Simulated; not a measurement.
# Honeycomb GeSe monolayer from above and from the side

Honeycomb GeSe monolayer; a = 3.621 Å in the plane. This is the relaxed structure, by r²SCAN with D4 dispersion.

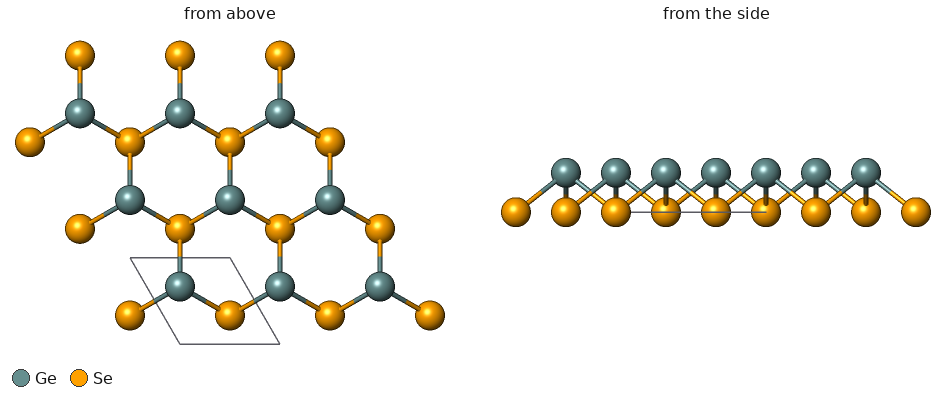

From bottom to top the planes hold Se, Ge, and the layer measures 1.43 Å from the lowest to the highest nuclei. Each Ge has three Se neighbours, 2.53 Å away.

Measured cost: 32 s on 4 threads of Arm Neoverse V2, shared host (cell relaxation, r2SCAN-D4, GeSe, 2 atoms, k-mesh 12×12×1, cutoff 500 eV).
